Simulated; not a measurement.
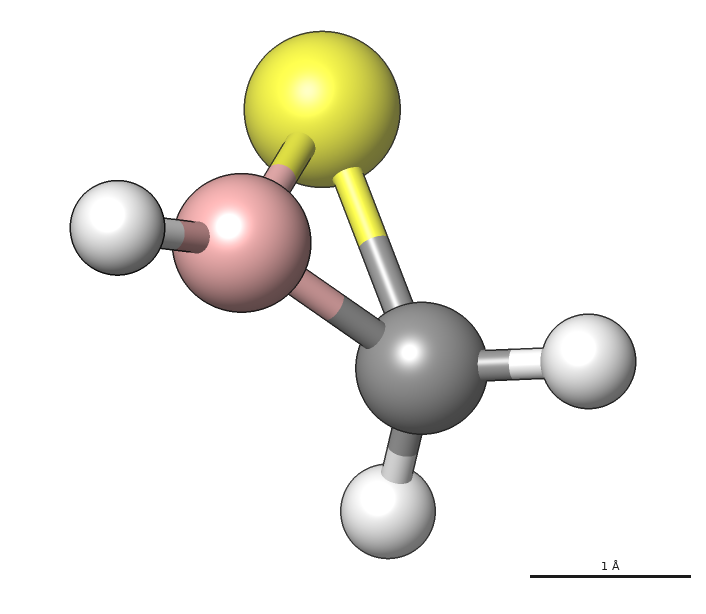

A ball-and-stick model of a molecule. Every bond is drawn as one stick, whatever its order. Colours: boron pink, carbon grey, sulfur yellow, hydrogen white.

The geometry was computed by an optimisation with PBE-D4/def2-SVP. No frequency run is at hand to confirm it as a minimum.

What is the molecular formula?

CH₃BS, 6 atoms: 1 carbon, 3 hydrogen, 1 boron and 1 sulfur.

What is the point group of this geometry?

Cs.

Cost: a run of the calculation behind this (6 atoms in its input) took 18 s of wall time on 2 threads of Arm Neoverse V1. The host was shared, and the program was a development build.
